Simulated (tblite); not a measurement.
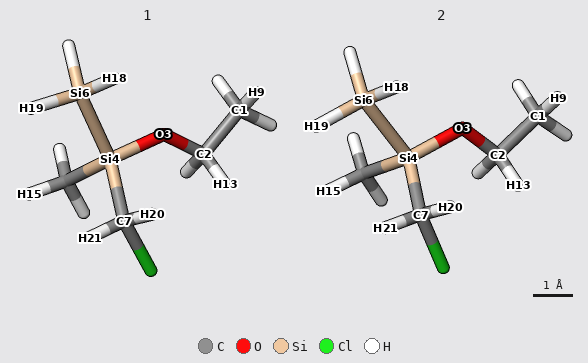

Two geometries of C₄H₁₃ClOSi₂, drawn at one scale. One is the start of a relaxation, the other its converged end. The picture is a stick view, seen at a tilt.

Level of theory: GFN2-xTB geometry optimisation, gas phase (tblite 0.8.0). 

Q: Which geometry has the lower energy?

A: Structure 1 is the relaxed one. The atom that moves furthest after the best rigid fit is an H atom (0.52 Å). Largest moves by element: H 0.52 Å, Si 0.32 Å, C 0.24 Å, O 0.20 Å, Cl 0.16 Å. Among the contacts that change: C–Si 1.859 → 1.935 Å, O–Si 1.685 → 1.624 Å, Si–Si 2.356 → 2.303 Å, C–Si 1.871 → 1.910 Å. Bond angles that change, for instance: C–O–Si 120.5° → 132.1°, C–Si–Si 106.0° → 117.0°, Si–Si–C 103.9° → 112.0°. After 81 geometry steps the energy has fallen by 7.42 kcal/mol.

Timing: the GFN2-xTB geometry optimisation behind this (21 atoms in its input) took 2.5 s on one thread of AMD EPYC 7R43, with a peak memory of 0.18 GiB. The host was shared with other jobs, which can slow a run.
